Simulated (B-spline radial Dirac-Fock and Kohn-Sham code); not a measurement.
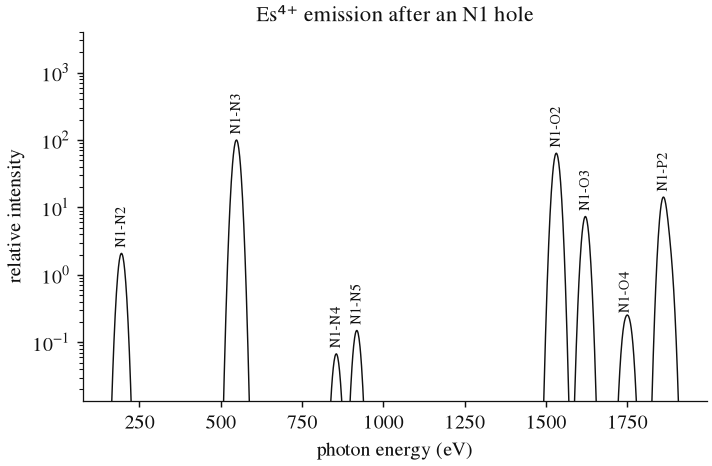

**Figure.** X-ray emission lines that fill an N1 (4s) hole, broadened by a Gaussian of 22 eV full width, on a logarithmic intensity axis. Multiplet splitting by the open shell is left out. It refers to Es⁴⁺ in the configuration [Rn] 5f9, inside a Watson sphere of charge −4 and radius 2.4 Å that stands in for a crystal. The calculation used independent-particle rates on relativistic LDA orbitals of the hole state (multipoles to L = 3), energies from Dirac–Fock ΔSCF (a radial B-spline solver). Widths ruled by Coster–Kronig decay come out up to twice the measured ones in this model.

Summarise the result.

The strongest line is N1-N3 at 548.7 eV with 52.7 % of the photons, then N1-O2 at 1.5321 keV (34 %), N1-P2 at 1.8609 keV (7.3 %), N1-O3 at 1.6215 keV (3.9 %), N1-P3 at 1.8775 keV (1.2 %). The hole has a width of 14.7 eV and a fluorescence yield of 8.46 × 10⁻⁴.
